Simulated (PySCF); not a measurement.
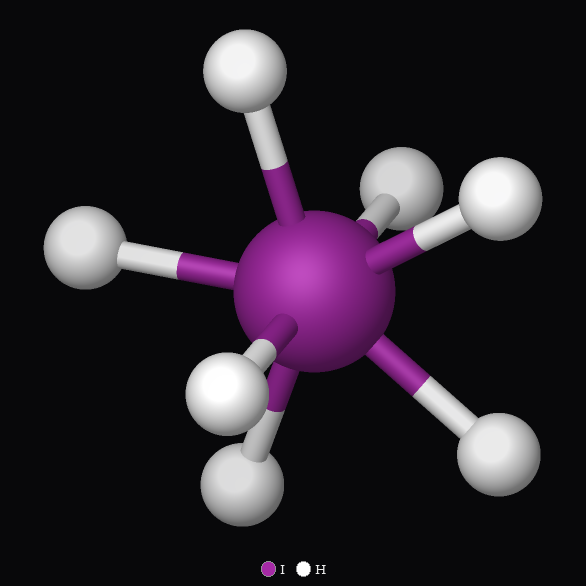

A ball-and-stick model of a molecule. Every bond is drawn as one stick, whatever its order.

The computed structure is the end point of a PBE0/def2-TZVP with core potentials optimisation.

**What is the molecular formula?**

H7I, 8 atoms: 7 hydrogen and 1 iodine.

**Which point group does it belong to?**

D5h.

**How many atoms are distinct by symmetry?**

3: 1 I, 5 H, 2 H.

**Count the bonded pairs by element.**

7 I–H. Sticks follow a distance rule.

The calculation behind this (8 atoms in its input) took 19 s of wall time on 4 threads (processor not recorded).
